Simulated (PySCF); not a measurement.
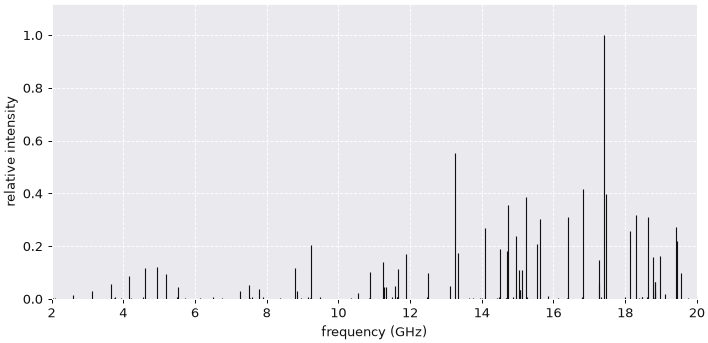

Simulated rotational absorption lines between 2 and 20 GHz at 2 K: rigid rotor with the equilibrium constants and dipole of one optimised conformer (PBE0-D3(BJ)/def2-SVP, PySCF), commonest isotopes; no centrifugal distortion, hyperfine structure, internal rotation or nuclear-spin weights; lines within 1 MHz of each other are summed.

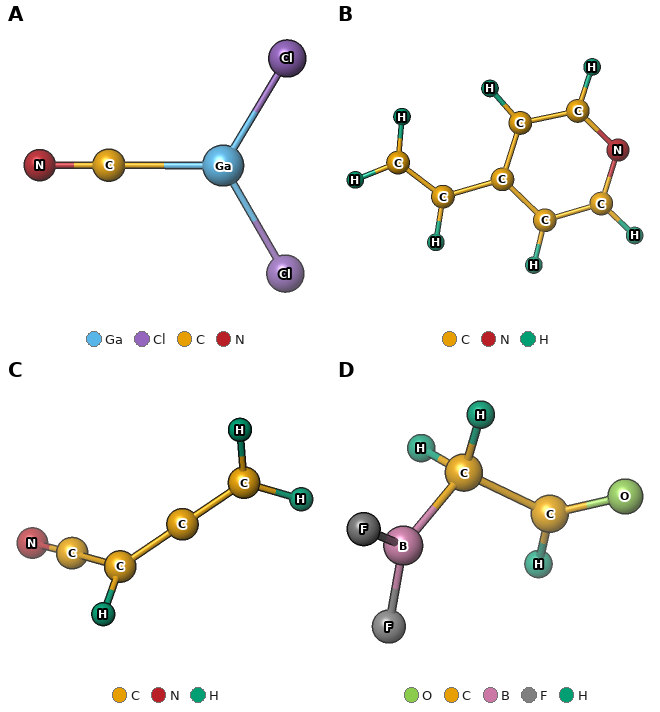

Which molecule gives this spectrum? The candidates are drawn in the second picture.

Structure D, C₂H₃BF₂O, SMILES O=CCB(F)F. Rotational constants A, B, C = 7.215, 2.011, 1.751 GHz, |μa|, |μb|, |μc| = 0.92, 0.25, 2.04 D.

Known limits of this run: coarse grid, loose stop and no frequency check, small forces are noise and the end may be a saddle.

Timing: 4 timed runs behind this (PBE0-D3(BJ)/def2-SVP geometry optimisation; inputs of 5 to 15 atoms) took 6.7 to 34 s of wall time each, on one thread (processor not recorded).
